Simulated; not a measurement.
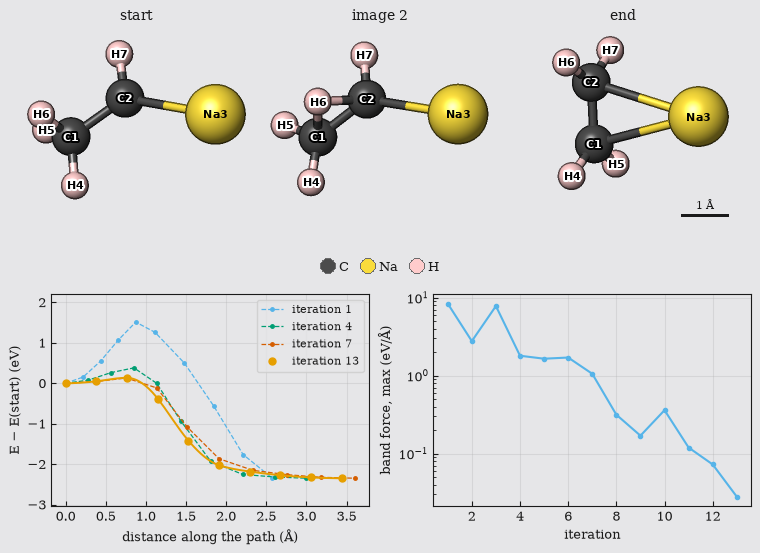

A search for the minimum-energy path of C2H4Na (charge +1) by the nudged elastic band. Images are numbered from 0 (start) to 9 (end). The plot follows the band through its iterations. A ball-and-stick model, seen at a tilt.

The calculation used RKS BHLYP-D4/6-31G* in the program. Run with 8 movable images; no climbing image; force threshold 0.05 eV/Å; iteration limit 60; starting path through a guess of the saddle point.

**Judge this run.**

The run is converged, with reservations. The band converged in 13 iterations. The largest component of the band force went from 8.4 to 0.028 eV/Å. No image climbed, so unless symmetry puts the highest image on the saddle point, the true maximum along this path can be higher. The first iteration put the highest image at 1.51 eV. The highest point, image 2, lies 0.13 eV above the start and 2.48 eV above the end; the end is at −2.35 eV relative to the start.

Cost: 5.8 min on 1 thread of Arm Neoverse N1 (shared host), peak memory 0.11 GiB.
